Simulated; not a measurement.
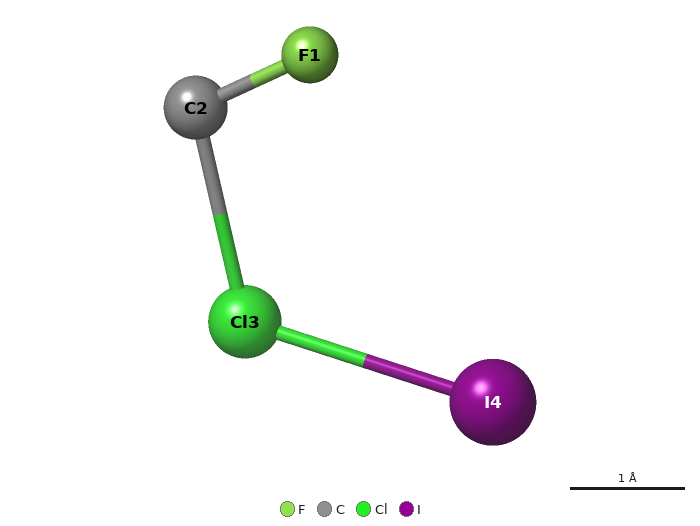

Orthographic view with a scale bar. Charge +1, singlet. The geometry was computed by an optimisation with PBE0-D4/def2-TZVP. No frequency run is at hand to confirm it as a minimum.

Reconstruct the coordinates (Å) as seen: x to the right, y up, z towards the viewer, origin at the mean of the atomic positions.

```xyz
4
CClFI
F   -0.01   1.47   0.53
C   -1.01   1.00   0.03
Cl  -0.58  -0.88  -0.52
I    1.60  -1.59  -0.05
```

Timing: the PBE0-D4/def2-TZVP run behind this (4 atoms in its input) needed 35 s on 2 threads of Arm Neoverse V1. The host was shared with other jobs. The program was a development build.
